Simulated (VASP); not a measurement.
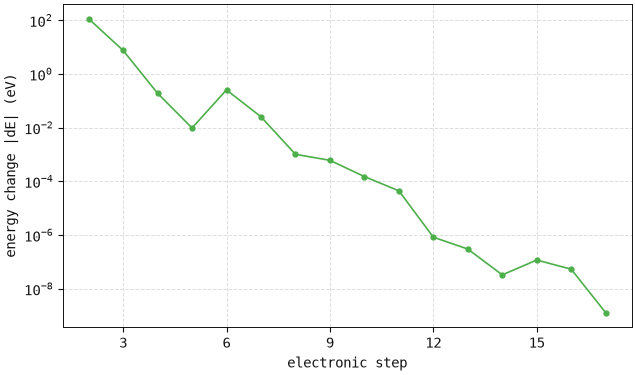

The plot shows the electronic steps of a calculation: energy change |dE|.

InAs (2 atoms in the cell), run with VASP.

INCAR
```
ENCUT = 520.000000
SIGMA = 0.020000
GGA = PE
PREC = Accurate
IBRION = -1
ISIF = 2
ISMEAR = -1
NBANDS = 16
NELM = 120
NSW = 0
LASPH = .TRUE.
LCHARG = .FALSE.
LWAVE = .FALSE.
LREAL = .FALSE.
EDIFF = 1e-08
NELMIN = 8
```

KPOINTS
```
KPOINTS created by Atomic Simulation Environment
0
Gamma
8 8 8
0 0 0
```

POSCAR
```
In As
 1.0000000000000000
     0.0000000000000000    2.9629527589000002    3.1499033599000001
     2.9629527589000002    0.0000000000000000    3.1499033599000001
     2.9629527589000002    2.9629527589000002    0.0000000000000000
 In  As
   1   1
Cartesian
  0.0000000000000000  0.0000000000000000  0.0000000000000000
  1.4814763794500001  1.4814763794500001  1.5749516799500005
```

> Did the calculation converge?

It converged, after 17 steps. The energy change falls unevenly and jumps up by a factor of two or more twice on the way down, most sharply at step 6 (by a factor of about 25). The jump at step 6 comes where the charge density, held fixed for the first 5 steps, starts to be updated.

> Read the energy change at the first and at the last step drawn.

It starts near 100 and ends near 10⁻⁹ eV.

The VASP run behind this (2 atoms in its input) took 50 s (wall time) on one MPI rank of Intel Xeon Platinum 8488C. Command: `mpirun -np 1 vasp_std`. The host was shared with other jobs.
